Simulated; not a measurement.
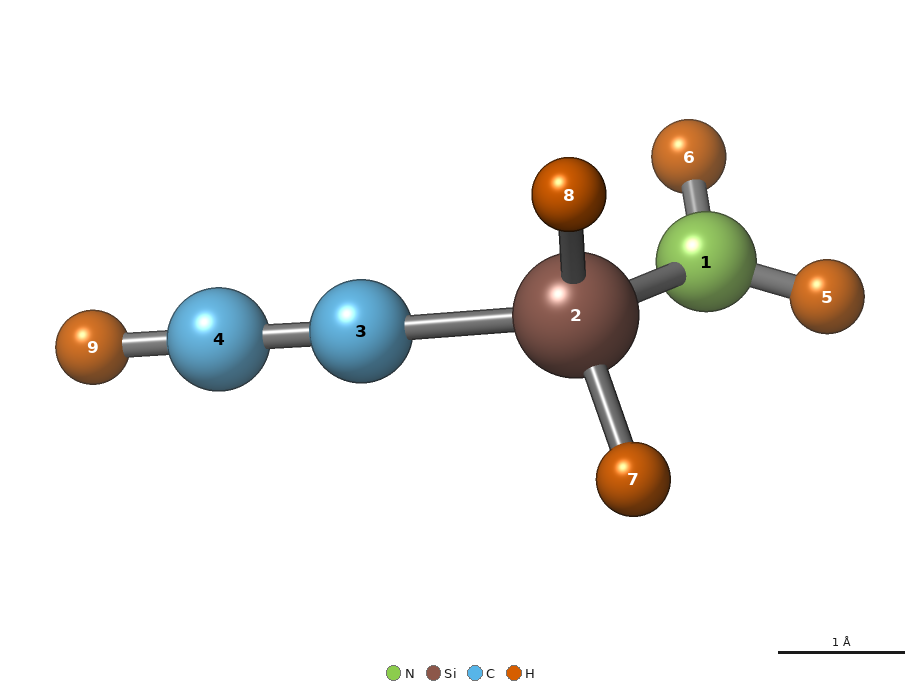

The atoms are numbered. The computed structure is the end point of a PBE0-D4/def2-TZVP optimisation. No frequency run is at hand to confirm it as a minimum.

List the bonds and their lengths.

| bond | length (Å) |
| --- | --- |
| N1–Si2 | 1.710 |
| N1–H5 | 1.006 |
| N1–H6 | 1.006 |
| Si2–C3 | 1.829 |
| Si2–H7 | 1.483 |
| Si2–H8 | 1.489 |
| C3–C4 | 1.206 |
| C4–H9 | 1.066 |

Timing: the PBE0-D4/def2-TZVP run behind this (9 atoms in its input) took 45 s of wall time on 2 threads of Arm Neoverse V1. The host was shared with other jobs. The program was a development build.
